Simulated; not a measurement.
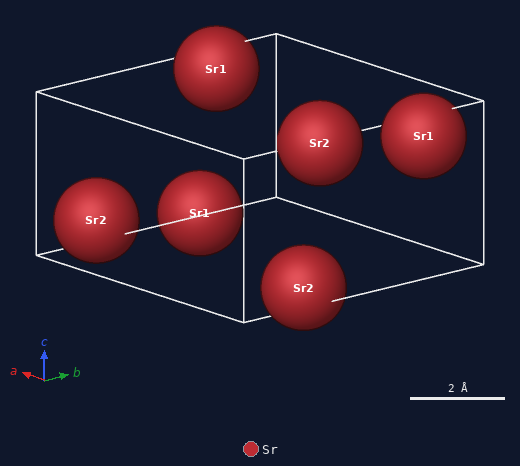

*The starting structure (spheres-only view of the cell 2 times as large as that of the calculation, set on its symmetry axes, seen at an oblique angle; atoms are numbered from 1 in the order of the input). An atom can appear more than once, as a periodic image.*

Sr: geometry relaxation

Sr (I4₁/amd, 2 atoms in the cell), computed with DFT, PBE, PAW with the program's default frozen-core files, scalar-relativistic, no spin polarisation.

Its volume is 0.76 times that of the source entry. It belongs to a series of runs on one base structure; here: shape and atoms relaxed at 0.76 of the volume. Figures and captions count atoms from 1; the log counts them from 0 in places.

The input
```yaml
crystal:
  lattice:
    - [-3.4087976645, 3.4087976645, 1.8320423102]
    - [3.4087976645, -3.4087976645, 1.8320423102]
    - [3.4087976645, 3.4087976645, -1.8320423102]
  atoms:
    - { symbol: Sr, position: [-0.375, -0.125, -0.25] }
    - { symbol: Sr, position: [0.375, 0.125, 0.25] }
kpoints:
  mp_grid: { grid: [12, 12, 12] }
scf:
  occupations: { method: fermi_dirac, width: 0.1 }
hamiltonian:
  xc: pbe
  pseudopotentials: { kind: paw }
output:
  forces: true
  stress: true
relax:
  f_tol: 0.005
  max_steps: 30
  cell: { stress_tol: 0.15, fix: [volume] }
```

Machine: 1 thread of Arm Neoverse V1, 112 GiB of memory available, shared host.

Launch command:
```bash
dft run input.yaml --threads 1 --pin off --max-ram 2048MiB --backend cpu --events-out ev --progress --plain --runs-dir out
```

Output
```
Engine: dft, aarch64-unknown-linux-gnu
Pseudopotentials: kind: paw
Pseudopotential: Sr, paw, valence charge 10, recommended cutoff 420 eV (normal), Sr.paw
Functional definition: PBE
  parameter kappa = 0.804
  parameter beta = 0.06672455060314922
  exchange = pbe_x(kappa = kappa, mu = beta*pi^2/3)
  correlation = pbe_c(beta = beta)
Crystal: 2 atoms, lattice volume = 85.153 Å³
Basis set: ecut = 420 eV, 1675 PW (Γ), exchange–correlation on 72×72×72 points (8 copies of the dense FFT grid, shifted against one another)
Bands: 14, of which v1, the nominal top of the filled ones, is band 10 counted from 1 (9 counted from 0)
Symmetry: 16 space group operations
Space group: I41/amd (ITA 141), of the structure as read, at distance tolerance 4.4e-5 Å
k-points: 163 of 1728
Non-local potential: Sr, projectors of the file, l = 0: 3, l = 1: 2, l = 2: 2
PAW form: soft (Blöchl's): semilocal exchange-correlation on the pseudo side does not see the compensation charge
PAW one-centre angular grid: Sr, 110 points (default); XC on 64 Gauss nodes
Initial density: superposition of atomic densities (neutral atoms: chi_scale 0, normalization atom), corrected by the library's trained network
Initial wavefunctions: pseudopotential atomic-orbital guess
Functional: x = pbe(κ = 0.804, μ = 0.2195149727645171), c = pbe(β = 0.06672455060314922)
SCF iter   1: F=—  HF=-7087.743479 eV  |F-HF|=—  |Δ(HF+E_count)|=         —  Δρ=2.05e-3  dr2=6.86e-3  ethr=1.77e-3  ⟨swp⟩=7.7  Hψ=16475  notcnv=0
preconditioner: auto → Kerker (q_TF=auto, 2.143 Å⁻¹)  [metal: Δε(μ)=0.012 eV  Ē_g=2.500 eV  σ=0.100 eV  W_gap=0.03  n_scr=16 (ndim 8)  ℏωp=8.0 eV  f_vac=0.000  D(μ)=1.81/eV (n_scr^D=16)]
SCF iter   2: F=—  HF=-7087.744119 eV  |F-HF|=—  |Δ(HF+E_count)|=   6.40e-4  Δρ=1.38e-3  dr2=3.41e-3  ethr=3.43e-5  ⟨swp⟩=2.3  Hψ=4711  notcnv=0
SCF iter   3: F=—  HF=-7087.743749 eV  |F-HF|=—  |Δ(HF+E_count)|=   3.70e-4  Δρ=4.63e-4  dr2=1.66e-4  ethr=1.71e-5  ⟨swp⟩=1.6  Hψ=2757  notcnv=0
SCF iter   4: F=—  HF=-7087.743735 eV  |F-HF|=—  |Δ(HF+E_count)|=   1.45e-5  Δρ=2.60e-4  dr2=2.47e-5  ethr=8.30e-7  ⟨swp⟩=1.9  Hψ=3563  notcnv=0
SCF iter   5: F=—  HF=-7087.743739 eV  |F-HF|=—  |Δ(HF+E_count)|=   4.05e-6  Δρ=3.94e-5  dr2=7.06e-7  ethr=1.24e-7  ⟨swp⟩=2.2  Hψ=3775  notcnv=0
SCF iter   6: F=-7087.743739 eV  HF=-7087.743739 eV  |F-HF|=9.47e-9  |Δ(HF+E_count)|=   5.36e-8  Δρ=7.42e-6  dr2=5.54e-8  ethr=5.00e-10  ⟨swp⟩=5.3  Hψ=9478  notcnv=0
SCF 1 converged in 6 iterations: F = -7087.743739 eV  dr2 = 5.54e-8
  greatest PAW one-centre occupation: 0.988 electrons in one spin orbital (limit 2), on the Sr atom at site 1 (counted from 0), in its partial waves of l = 0
relax step   1: F+E_penalty+E_count = -7087.74373877 eV  Δ(F+E_penalty+E_count) = +0.000e0 eV  max|allowed force component| = 1.735e-18 eV/Å  Δτ_max = 0.0000 Å  P = +3.471 GPa  Ω = 85.153 Å³  fix = [volume]  reactions: volume +3.471 GPa  (6 SCF iters, dr2 threshold 1.00e-7 eV, accepted)
Initial density: handed on by an earlier stage of this run
Initial wavefunctions: those handed on with the density
iter 1 solved again at ethr=4.77e-7 eV; its pass at ethr=3.10e-3 eV (dr2=9.53e-5 eV) is discarded
SCF iter   1: F=—  HF=-7087.744130 eV  |F-HF|=—  |Δ(HF+E_count)|=         —  Δρ=9.30e-5  dr2=9.17e-6  ethr=4.77e-7  ⟨swp⟩=3.0  Hψ=18632  notcnv=0
preconditioner: auto → Kerker (q_TF=auto, 2.143 Å⁻¹)  [metal: Δε(μ)=0.007 eV  Ē_g=2.500 eV  σ=0.100 eV  W_gap=0.02  n_scr=16 (ndim 8)  ℏωp=8.0 eV  f_vac=0.000  D(μ)=1.85/eV (n_scr^D=16)]
SCF iter   2: F=—  HF=-7087.744133 eV  |F-HF|=—  |Δ(HF+E_count)|=   2.62e-6  Δρ=5.80e-5  dr2=3.64e-6  ethr=4.58e-8  ⟨swp⟩=1.0  Hψ=2293  notcnv=0
SCF iter   3: F=-7087.744133 eV  HF=-7087.744133 eV  |F-HF|=3.73e-9  |Δ(HF+E_count)|=   3.75e-7  Δρ=6.52e-6  dr2=3.02e-8  ethr=7.52e-10  ⟨swp⟩=3.8  Hψ=10475  notcnv=0
SCF 2 converged in 3 iterations: F = -7087.744133 eV  dr2 = 3.02e-8
relax step   2: F+E_penalty+E_count = -7087.74413270 eV  Δ(F+E_penalty+E_count) = -3.939e-4 eV  max|allowed force component| = 1.735e-18 eV/Å  Δτ_max = 0.0000 Å  P = +3.470 GPa  Ω = 85.153 Å³  energy of the carried Pulay correction = +3.085e-7 eV  fix = [volume]  reactions: volume +3.470 GPa  (3 SCF iters, dr2 threshold 1.50e-7 eV, accepted)
Initial wavefunctions: pseudopotential atomic-orbital guess (no wavefunctions were taken with the density)
iter 1 solved again at ethr=2.02e-7 eV; its pass at ethr=3.10e-3 eV (dr2=4.04e-5 eV) is discarded
SCF iter   1: F=—  HF=-7087.744126 eV  |F-HF|=—  |Δ(HF+E_count)|=         —  Δρ=6.50e-6  dr2=3.15e-8  ethr=2.02e-7  ⟨swp⟩=4.6  Hψ=25332  notcnv=0
SCF iter   2: F=—  HF=-7087.744132 eV  |F-HF|=—  |Δ(HF+E_count)|=   5.99e-6  Δρ=4.01e-6  dr2=1.55e-8  ethr=1.58e-10  ⟨swp⟩=2.3  Hψ=3900  notcnv=0
SCF iter   3: F=—  HF=-7087.744132 eV  |F-HF|=—  |Δ(HF+E_count)|=   2.34e-9  Δρ=8.67e-7  dr2=1.01e-9  ethr=7.76e-11  ⟨swp⟩=1.3  Hψ=2450  notcnv=0
SCF iter   4: F=-7087.744132 eV  HF=-7087.744132 eV  |F-HF|=7.28e-12  |Δ(HF+E_count)|=  1.27e-10  Δρ=2.20e-7  dr2=2.77e-11  ethr=1.00e-12  ⟨swp⟩=3.7  Hψ=10127  notcnv=0
SCF 3 converged in 4 iterations: F = -7087.744132 eV  dr2 = 2.77e-11
relax step   3: F+E_penalty+E_count = -7087.74413183 eV  Δ(F+E_penalty+E_count) = +8.641e-7 eV  max|allowed force component| = 1.735e-18 eV/Å  Δτ_max = 0.0000 Å  P = +3.470 GPa  Ω = 85.153 Å³  fix = [volume]  reactions: volume +3.470 GPa  stress off target by 9.08e-2 GPa on what of the cell is left free  SCF on the basis re-selected at this cell (its energy is not comparable with the rows above)  (4 SCF iters)
```

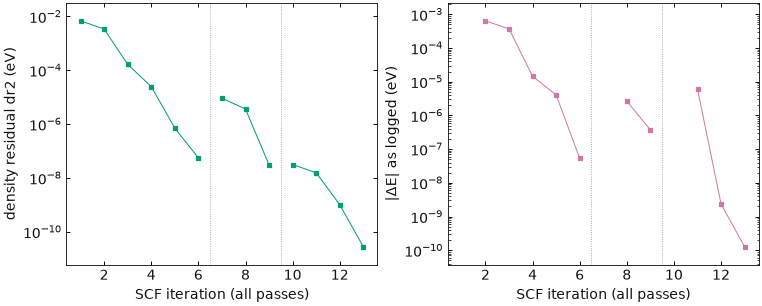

*Convergence of the self-consistent field: density residual dr2 and size of the energy change against the SCF iteration. The dotted lines part the SCF passes of the relaxation: geometry steps, rejected trials and re-solves on a re-selected basis.*

The passes take 6, 3 and 4 iterations.

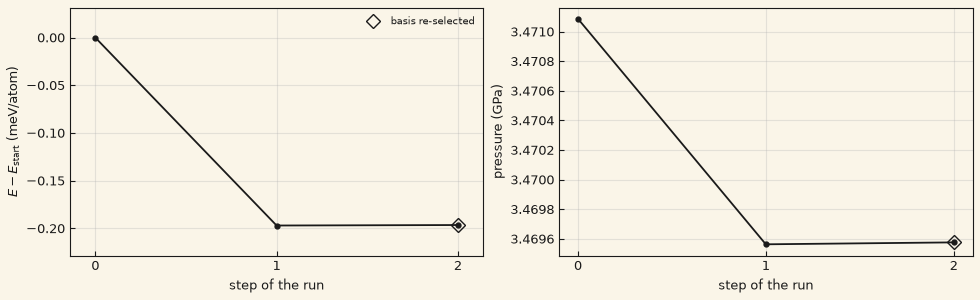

*Progress of the relaxation, step by step (the first geometry is step 0 here and step 1 in the log).*

The atoms keep their places relative to the cell (all moves are under 0.005 Å). Among the contacts that change: Sr1–Sr1 3.664 → 3.675 Å, Sr1–Sr2 3.530 → 3.526 Å. The space group stays I4_1/amd (No. 141). After 1 geometry step the energy has fallen by 0.2 meV per atom. All forces vanish by symmetry, so only the cell relaxes. The pressure goes from 3.47 to 3.47 GPa. A last SCF at the same geometry on a re-selected plane-wave basis shifts the energy by +0.0 meV per atom. (Atoms are counted from 1 in the order of the input.)

```
basis re-selected at this cell: Δ(F+E_penalty+E_count) = +8.641e-7 eV, ΔP = +0.000 GPa vs the last step (what re-selecting the basis moved, of the pressure what is left beyond the Pulay correction that the steps carried, after the strain that the cell walked since its last selection, with what the two solves' SCF thresholds leave and, on support functions, any second-order correction that the steps lacked; it is no measure of the basis error at this ecutwfc). This SCF's stress stands 9.08e-2 GPa from its target on what of the cell is left free (relax.cell.stress_tol is 1.50e-1 GPa) and its largest allowed force component is 1.73e-18 eV/Å (relax.f_tol is 5.00e-3 eV/Å): within both
SCF converged after 4 iterations
Free energy (F): -7087.744132 eV
Harris-Foulkes:  -7087.744132 eV  (|F-HF|=7.28e-12)
Internal energy: -7087.678445 eV  (E = F + TS)
E sigma→0 (E₀):  -7087.711288 eV
Entropy (-TS):   -0.065687 eV (-32.843 meV/atom)
Fermi energy:    6.838905 eV
--- Per-component energies (eV) ---
  E_band       = -230.038780
  E_kinetic    = 488.569457
  E_local      = -1416.033853  (includes V_loc(G=0)·N_el)
  E_nonlocal   = 405.083638
  E_hartree    = 347.698877
  E_xc         = -344.942624
  E_vxc        = -321.909230  (∫ρ·V_xc dr)
  E_paw        = -5389.388635  (= ΣΔE_a)
  E_vpaw       = -81.146581  (= ΣTr[D̂ρ^β])
  E_aug_tail   = -0.000002  (compensation charges beyond the density's cutoff)
  E_ewald      = -1178.665302
  E_smearing   = -0.065687  (= −TS)
  E_closure    = -0.000000  (closes the sum)
  Σ components = -7087.744132   (vs F -7087.744132, Δ=0.00e0)
--- Forces (eV/Å), atoms counted from 1 ---
  atom   1  Sr     0.00000000     0.00000000     0.00000000
  atom   2  Sr     0.00000000     0.00000000     0.00000000
  max |Σ_I F_I| component: 6.94e-18 eV/Å
--- Stress (GPa, compression-positive) ---
        3.424169       0.000000       0.000000
        0.000000       3.424169       0.000000
        0.000000       0.000000       3.560391
  P = ⅓ Tr σ = 3.4696 GPa (34.696 kbar)
--- Relaxed structure (2 steps of the walk, 2 accepted, 1 SCFs on fresh bases) ---
  F+E_penalty+E_count = -7087.74413183 eV   max|allowed force component| = 1.735e-18 eV/Å   (the final SCF, on the basis selected at the relaxed cell)
  cell:  # Å, volume = 85.1526 Å³
    - [-3.4037868149450503, 3.4037868149450503, 1.8374403248702902]
    - [3.4037868149450503, -3.4037868149450503, 1.8374403248702902]
    - [3.4037868149450503, 3.4037868149450503, -1.8374403248702902]
  atoms:
    - { symbol: Sr, position: [-0.375, -0.12499999999999999, -0.24999999999999997] }
    - { symbol: Sr, position: [0.375, 0.12499999999999999, 0.24999999999999997] }
```

Trajectory as extended XYZ (Å, eV, eV/Å), 3 frames, from step=1 to step=3
```
2
Lattice="-3.4088 3.4088 1.8320 3.4088 -3.4088 1.8320 3.4088 3.4088 -1.8320" Properties=species:S:1:pos:R:3:forces:R:3 step=1 energy=-7087.74374 pressure_GPa=3.47
Sr    0.0000   -1.7044   -0.4580    0.0000   0.0000   0.0000
Sr    0.0000    1.7044    0.4580    0.0000   0.0000   0.0000
2
Lattice="-3.4038 3.4038 1.8374 3.4038 -3.4038 1.8374 3.4038 3.4038 -1.8374" Properties=species:S:1:pos:R:3:forces:R:3 step=2 energy=-7087.74413 pressure_GPa=3.47
Sr    0.0000   -1.7019   -0.4594    0.0000   0.0000   0.0000
Sr    0.0000    1.7019    0.4594    0.0000   0.0000   0.0000
2
Lattice="-3.4038 3.4038 1.8374 3.4038 -3.4038 1.8374 3.4038 3.4038 -1.8374" Properties=species:S:1:pos:R:3:forces:R:3 step=3 energy=-7087.74413 pressure_GPa=3.47
Sr    0.0000   -1.7019   -0.4594    0.0000   0.0000   0.0000
Sr    0.0000    1.7019    0.4594    0.0000   0.0000   0.0000
```

Key numbers

```json
{"quantity": "outcome", "value": "converged"}
{"quantity": "space group (tolerance 0.01 Å)", "value": "I4₁/amd (141)"}
{"quantity": "electrons treated", "value": "20"}
{"quantity": "free energy", "value": "−7087.7441 eV"}
{"quantity": "Fermi energy", "value": "6.839 eV"}
{"quantity": "pressure", "value": "3.47 GPa"}
{"quantity": "final volume", "value": "85.15 Å³"}
{"quantity": "largest force (length of the vector) at the end", "value": "under 0.001 eV/Å"}
{"quantity": "final cell", "value": "a = 5.152 Å, b = 5.152 Å, c = 5.152 Å, α = 97.31°, β = 97.31°, γ = 138.22°"}
{"quantity": "wall time", "value": "27 s"}
{"quantity": "peak memory", "value": "0.46 GiB"}
```
